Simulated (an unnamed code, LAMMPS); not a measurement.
# Glassy NaFeSi2O6 (120 atoms): a short ab initio trajectory, part 2 of 3

Aim: follow glassy NaFeSi2O6 (120 atoms) for a short time with forces from DFT, then look at structure and electrons in the last frame.

unnamed code; Kohn-Sham DFT, PBE, PAW (set soft_2), plane waves.

The cell: 12 Fe, 12 Na, 72 O and 24 Si. The quench rate of 10 K/ps is many orders above laboratory rates. The network of bonds at the start is that of the classical potential that made the cell. Without a Hubbard term or exact exchange, open shells on Fe are likely too delocalised. Only the Γ point is sampled, in a cell whose shortest periodic width is 12 Å.

So far. Step 3 (Single point at the start): The r.m.s. force component of 1.2 eV/Å sets the starting point.

## (4) Dynamics at 600 K

A Nosé–Hoover thermostat steers the temperature while disturbing the dynamics little. The time step is 1.0 fs.

Input file input.yaml:

```yaml
crystal:
  lattice:
    - [11.8563, 0.0, 0.0]
    - [0.0, 11.8563, 0.0]
    - [0.0, 0.0, 11.8563]
  atoms:
    [... the 120 atom lines of step 3 ...]
magnetization:
  spin_polarized: true
kpoints:
  mp_grid: { grid: [1, 1, 1] }
hamiltonian:
  xc: pbe
scf:
  occupations: { method: fermi_dirac, width: 0.05 }
  lower_state_search: "off"
output:
  forces: true
md:
  timestep: 1.0
  n_steps: 160
  ensemble: nvt_nose_hoover
  temperature: 600
  initial_velocities: maxwell_boltzmann
  seed: 9563
```

Run with:

```
$ dft run input.yaml --threads 16 --pin off --max-ram 31232MiB --backend cpu --events-out ev --progress --plain --runs-dir out
```

Numbers of over 12 decimals in the logs are rounded to 6 here.

What it wrote:

```text
Warning: md: disabling space-group detection — thermal motion breaks the input geometry's symmetry, so no spatial operation reduces the k-mesh or symmetrises the density; time reversal is kept, so that k and −k are solved as one point where they differ and the mesh holds both, and exact exchange and, on two spinor components, a DFT+U term hold to it where the run has them: [...]
[...]
Crystal: 120 atoms, lattice volume = 1666.662 Å³
Basis set: ecut = 420 eV, 32531 PW (Γ), exchange–correlation on 160×160×160 points (8 copies of the dense FFT grid, shifted against one another)
Bands: 564, of which v1, the nominal top of the filled ones, is band 414 counted from 1 (413 counted from 0)
Symmetry: 1 space group operations
k-points: 1
[...]
Starting moments: Σ|m| = 60 μB on 12 of 120 sites
[...]
SCF iter   1: F=—  HF=-127883.198651 eV  |F-HF|=—  |Δ(HF+E_count)|=         —  Δρ=1.80e-1 (↑1.77e-1 ↓1.80e-1)  dr2=1.49e3  dr2_m=2.09e2  M=0.123 μB ∫|m|=25.762 μB  β_m=0.30  ethr=3.10e-3  ⟨swp⟩=6.0  Hψ=4705  notcnv=0  defer=34
[...]
SCF iter  27: F=-127791.198599 eV  HF=-127791.198599 eV  |F-HF|=4.13e-8  |Δ(HF+E_count)|=   6.99e-8  Δρ=1.28e-6 (↑1.08e-6 ↓1.28e-6)  dr2=7.60e-8  dr2_m=8.96e-9  M=-0.031 μB ∫|m|=57.477 μB  ethr=1.21e-11  ⟨swp⟩=2.0  Hψ=3240  notcnv=0
SCF 1 converged in 27 iterations: F = -127791.198599 eV  dr2 = 7.60e-8
[...]
md step     0: t =     0.00 fs  T =   600.0 K  F+E_penalty+E_count = -127791.19859912 eV  E_kin = 9.229164 eV  conserved = -127781.96943520 eV  (27 SCF iters)
[... from here on, the SCF cycles and remarks between the steps are left out ...]
md step     1: t =     1.00 fs  T =   593.5 K  F+E_penalty+E_count = -127791.09823506 eV  E_kin = 9.129685 eV  conserved = -127781.96855248 eV  (13 SCF iters)
md step     2: t =     2.00 fs  T =   593.4 K  F+E_penalty+E_count = -127791.09649521 eV  E_kin = 9.127903 eV  conserved = -127781.96861476 eV  (13 SCF iters)
md step     3: t =     3.00 fs  T =   599.5 K  F+E_penalty+E_count = -127791.19164090 eV  E_kin = 9.221945 eV  conserved = -127781.96975605 eV  (13 SCF iters)
md step     4: t =     4.00 fs  T =   610.6 K  F+E_penalty+E_count = -127791.36452310 eV  E_kin = 9.392779 eV  conserved = -127781.97184189 eV  (13 SCF iters)
md step     5: t =     5.00 fs  T =   624.5 K  F+E_penalty+E_count = -127791.58087685 eV  E_kin = 9.606519 eV  conserved = -127781.97445861 eV  (13 SCF iters)
md step     6: t =     6.00 fs  T =   638.5 K  F+E_penalty+E_count = -127791.79777065 eV  E_kin = 9.820757 eV  conserved = -127781.97703865 eV  (13 SCF iters)
md step     7: t =     7.00 fs  T =   649.7 K  F+E_penalty+E_count = -127791.97234494 eV  E_kin = 9.993109 eV  conserved = -127781.97905770 eV  (13 SCF iters)
md step     8: t =     8.00 fs  T =   655.9 K  F+E_penalty+E_count = -127792.06996146 eV  E_kin = 10.089220 eV  conserved = -127781.98019182 eV  (15 SCF iters)
md step     9: t =     9.00 fs  T =   655.8 K  F+E_penalty+E_count = -127792.06945835 eV  E_kin = 10.087991 eV  conserved = -127781.98036029 eV  (16 SCF iters)
md step    10: t =    10.00 fs  T =   649.0 K  F+E_penalty+E_count = -127791.96477795 eV  E_kin = 9.983267 eV  conserved = -127781.97966463 eV  (13 SCF iters)
md step    11: t =    11.00 fs  T =   636.0 K  F+E_penalty+E_count = -127791.76366538 eV  E_kin = 9.782623 eV  conserved = -127781.97830825 eV  (13 SCF iters)
md step    12: t =    12.00 fs  T =   617.9 K  F+E_penalty+E_count = -127791.48470037 eV  E_kin = 9.504457 eV  conserved = -127781.97652889 eV  (16 SCF iters)
md step    13: t =    13.00 fs  T =   596.4 K  F+E_penalty+E_count = -127791.15371085 eV  E_kin = 9.174436 eV  conserved = -127781.97455515 eV  (16 SCF iters)
md step    14: t =    14.00 fs  T =   573.5 K  F+E_penalty+E_count = -127790.80014079 eV  E_kin = 8.821863 eV  conserved = -127781.97259871 eV  (17 SCF iters)
md step    15: t =    15.00 fs  T =   551.1 K  F+E_penalty+E_count = -127790.45362644 eV  E_kin = 8.476256 eV  conserved = -127781.97084398 eV  (14 SCF iters)
md step    16: t =    16.00 fs  T =   530.8 K  F+E_penalty+E_count = -127790.14097218 eV  E_kin = 8.164327 eV  conserved = -127781.96943715 eV  (14 SCF iters)
md step    17: t =    17.00 fs  T =   514.1 K  F+E_penalty+E_count = -127789.88374361 eV  E_kin = 7.907588 eV  conserved = -127781.96847208 eV  (13 SCF iters)
md step    18: t =    18.00 fs  T =   501.9 K  F+E_penalty+E_count = -127789.69667522 eV  E_kin = 7.720765 eV  conserved = -127781.96798631 eV  (14 SCF iters)
md step    19: t =    19.00 fs  T =   494.8 K  F+E_penalty+E_count = -127789.58698664 eV  E_kin = 7.611105 eV  conserved = -127781.96797120 eV  (13 SCF iters)
md step    20: t =    20.00 fs  T =   492.7 K  F+E_penalty+E_count = -127789.55451348 eV  E_kin = 7.578503 eV  conserved = -127781.96837925 eV  (13 SCF iters)
md step    21: t =    21.00 fs  T =   495.1 K  F+E_penalty+E_count = -127789.59244687 eV  E_kin = 7.616229 eV  conserved = -127781.96913651 eV  (14 SCF iters)
md step    22: t =    22.00 fs  T =   501.4 K  F+E_penalty+E_count = -127789.68849027 eV  E_kin = 7.712078 eV  conserved = -127781.97015466 eV  (16 SCF iters)
md step    23: t =    23.00 fs  T =   510.3 K  F+E_penalty+E_count = -127789.82634001 eV  E_kin = 7.849855 eV  conserved = -127781.97131981 eV  (14 SCF iters)
[...]
md step   153: t =   153.00 fs  T =   653.8 K  F+E_penalty+E_count = -127791.09847241 eV  E_kin = 10.056221 eV  conserved = -127781.97332275 eV  (14 SCF iters)
md step   154: t =   154.00 fs  T =   650.8 K  F+E_penalty+E_count = -127791.03642544 eV  E_kin = 10.010907 eV  conserved = -127781.97216119 eV  (15 SCF iters)
md step   155: t =   155.00 fs  T =   646.7 K  F+E_penalty+E_count = -127790.95618551 eV  E_kin = 9.947662 eV  conserved = -127781.97068853 eV  (14 SCF iters)
md step   156: t =   156.00 fs  T =   642.8 K  F+E_penalty+E_count = -127790.87889719 eV  E_kin = 9.887229 eV  conserved = -127781.96930650 eV  (15 SCF iters)
md step   157: t =   157.00 fs  T =   640.3 K  F+E_penalty+E_count = -127790.82414904 eV  E_kin = 9.848806 eV  conserved = -127781.96843495 eV  (14 SCF iters)
md step   158: t =   158.00 fs  T =   640.0 K  F+E_penalty+E_count = -127790.80439659 eV  E_kin = 9.844805 eV  conserved = -127781.96816946 eV  (15 SCF iters)
md step   159: t =   159.00 fs  T =   642.2 K  F+E_penalty+E_count = -127790.82297149 eV  E_kin = 9.878640 eV  conserved = -127781.96848651 eV  (14 SCF iters)
md step   160: t =   160.00 fs  T =   646.5 K  F+E_penalty+E_count = -127790.87437651 eV  E_kin = 9.945005 eV  conserved = -127781.96924061 eV  (15 SCF iters)
SCF converged after 15 iterations
Magnetization: 0.0280 μB (414.0140 up, 413.9860 down)
Absolute magnetization: 57.6300 μB (∫|ρ↑−ρ↓|, with the PAW one-centre terms)
[...]
Per-site moments (μB) at R_I (Å): [(3.481897, 0.742616), (3.391911, 0.754118), (-3.514539, 0.758771), (3.523148, 0.756593), (3.475623, 0.746665), [...]
Free energy (F): -127790.874377 eV
[...]
Internal energy: -127790.821879 eV  (E = F + TS)
E sigma→0 (E₀):  -127790.848128 eV
Entropy (-TS):   -0.052497 eV (-0.437 meV/atom)
Fermi energy:    4.702618 eV
[...]
--- Forces (eV/Å), atoms counted from 1 ---
  atom   1  Fe     0.98565906    -1.67377563     0.49313397
  atom   2  Fe     0.13836234    -1.51409830    -0.53091027
  atom   3  Fe     0.97647908    -1.28144114     0.39110127
  atom   4  Fe     1.68583295    -0.81827903     0.55609712
  atom   5  Fe     1.06841829    -1.06580762     0.33968369
  atom   6  Fe     0.63344890     0.85646174    -0.56722358
  atom   7  Fe    -0.03794788     0.60665124     0.64954825
  atom   8  Fe    -0.14454407    -0.31682623     0.77971250
  atom   9  Fe    -0.18931541     0.04652916     0.39131453
  atom  10  Fe     0.45323139    -0.21306600     0.84141176
  atom  11  Fe    -1.02025263    -0.61594062     0.92033533
  atom  12  Fe    -0.06091356     0.31830629     0.78590941
  atom  13  Na     0.43940924    -0.18426072    -0.34050728
  atom  14  Na     0.86730937     0.30673058     0.10913539
[...]
atom 119  Si    -1.66578437    -0.41932532    -1.68913814
  atom 120  Si     0.55296635    -0.17649395    -0.41688906
  max |Σ_I F_I| component: 8.41e-5 eV/Å
--- MD trajectory: 160 steps, t = 0.0 → 160.0 fs ---
  final state: T = 646.5 K   F+E_penalty+E_count = -127790.87437651 eV   E_kin = 9.945005 eV
  conserved energy: peak-to-peak 1.239e-2 eV (1.032e-4 eV/atom) over 160.0 fs
```

Run time: 50 min. Hardware: 16 threads of Arm Neoverse V2, shared host; peak memory 4.9 GiB; 13 h of CPU time.

The program notes that it switched symmetry off.

The trajectory, sampled:

```csv
time (fs),T (K),potential (meV/atom),conserved (meV/atom)
0.0,600,0.0,0.00
11.0,636,-4.7,-0.07
21.0,495,13.4,0.00
32.0,562,5.0,-0.04
43.0,594,1.2,-0.06
53.0,540,8.4,0.01
64.0,622,-1.5,-0.05
75.0,610,0.6,-0.05
85.0,595,3.1,-0.01
96.0,642,-2.3,-0.04
107.0,584,5.9,-0.01
117.0,614,2.6,-0.04
128.0,592,6.2,-0.03
139.0,556,11.7,0.00
149.0,638,2.3,-0.04
160.0,647,2.7,0.00
```

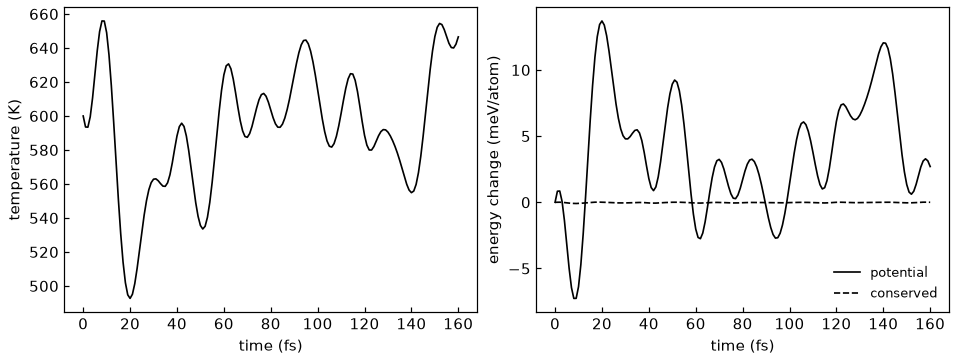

Temperature and energies against time.

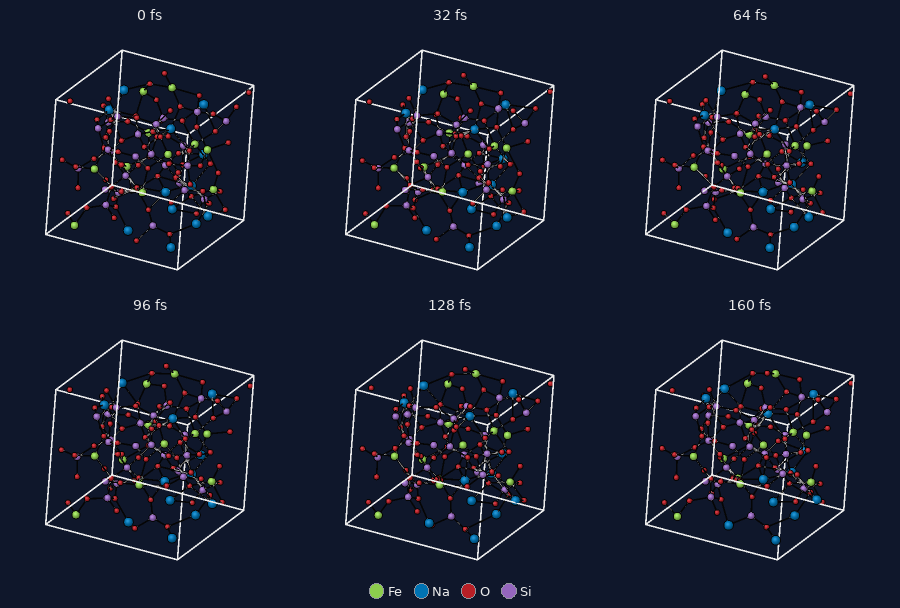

6 frames of the run. Bonds to atoms that aren't drawn are left out.

Mean square displacement from the first frame to the last: Fe 0.15 Å², Na 0.46 Å², O 0.17 Å², Si 0.079 Å².

The mean square displacement by time lag:

| time lag (fs) | Fe (Å²) | Na (Å²) | O (Å²) | Si (Å²) |
| --- | --- | --- | --- | --- |
| 1.0 | 2.9e-5 | 5.9e-5 | 9.2e-5 | 5.2e-5 |
| 10.0 | 0.00282 | 0.00582 | 0.00825 | 0.00467 |
| 20.0 | 0.0105 | 0.0224 | 0.0251 | 0.0136 |
| 30.0 | 0.0214 | 0.0480 | 0.0412 | 0.0201 |
| 40.0 | 0.0343 | 0.0801 | 0.0571 | 0.0247 |
| 50.0 | 0.0486 | 0.116 | 0.0725 | 0.0299 |
| 60.0 | 0.0640 | 0.155 | 0.0835 | 0.0347 |
| 70.0 | 0.0799 | 0.193 | 0.0918 | 0.0389 |
| 80.0 | 0.0953 | 0.232 | 0.102 | 0.0440 |

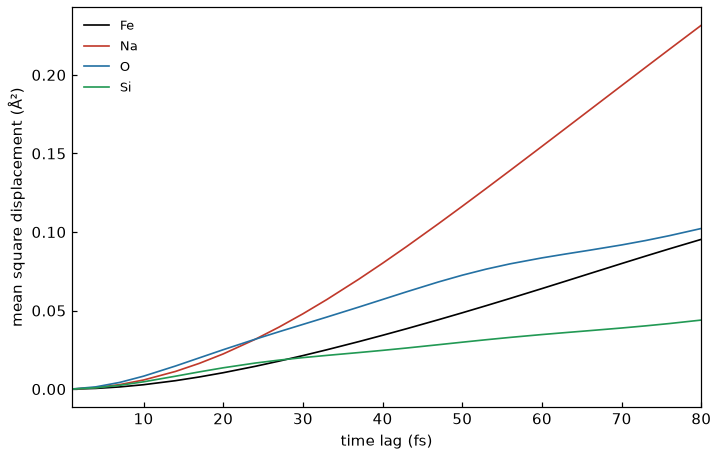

Mean square displacement against time lag.

Over the second half of 160 fs the temperature averages 605 K with swings of 27 K r.m.s. The conserved energy stays within 0.10 meV/atom, peak to peak. From first frame to last Na has the largest mean square displacement, 0.46 Å² at the end; the farthest move is 1.09 Å. The run spans 0.16 ps, too short for its means to be equilibrium values.

## (5) Structure statistics late in the run

The g(r) is a mean over the second half.

Density 2.76 g/cm³, 13.89 Å³ an atom.

Mean of 15 frames. g(r), total and by pair (bins of 0.2 Å):

```csv
r (Å),total,O-O,O-Si,O-Fe,O-Na,Si-Si,Si-Fe
1.50,0.56,0.00,2.37,0.00,0.00,0.00,0.00
1.70,2.78,0.00,11.13,0.94,0.00,0.00,0.00
1.90,0.81,0.00,0.05,6.67,0.00,0.00,0.00
2.10,0.33,0.00,0.00,2.08,0.66,0.00,0.00
2.30,0.38,0.03,0.00,0.66,2.46,0.00,0.00
2.50,0.75,1.29,0.00,0.39,2.02,0.00,0.00
2.70,1.56,3.66,0.02,0.36,1.40,0.00,0.26
2.90,0.93,1.67,0.08,0.16,0.95,0.80,0.81
3.10,0.97,0.99,0.16,0.36,0.90,3.36,3.10
3.30,0.95,0.84,0.43,0.71,0.65,1.90,3.15
3.50,0.86,0.69,0.98,0.62,0.49,0.02,2.54
3.70,0.91,0.71,1.32,0.94,0.70,0.11,0.83
3.90,1.00,0.69,1.67,1.22,0.87,0.38,0.32
4.10,1.11,0.70,1.81,1.57,0.91,0.82,0.50
4.30,1.19,0.83,1.78,1.63,1.08,0.80,1.02
4.50,1.08,0.89,1.21,1.67,1.41,0.67,1.03
4.70,1.03,1.05,0.86,0.95,1.52,1.59,1.01
4.90,0.99,1.23,0.66,0.77,1.16,1.77,0.62
5.10,1.06,1.40,0.71,0.84,0.86,1.94,0.83
5.30,1.06,1.44,0.92,0.68,0.73,1.31,1.14
5.50,0.94,1.08,0.85,0.80,0.70,1.10,1.34
5.70,0.87,0.87,0.76,0.92,0.72,1.09,1.08
```

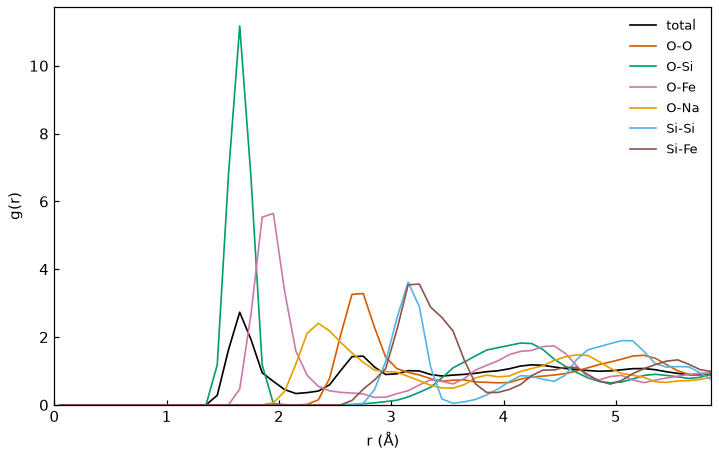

Pair distribution functions, lightly smoothed.

[end of part 2 of 3]

[Logs are printed without paths, hosts, clocks, repeated set-up lines and the standing remarks that a program may print on its own settings, such as how far it seeks lower states.]

[Hosts, paths, dates, database ids (printed as entryN), source tags and the programs' standing remarks are cut or masked in the printed files.]
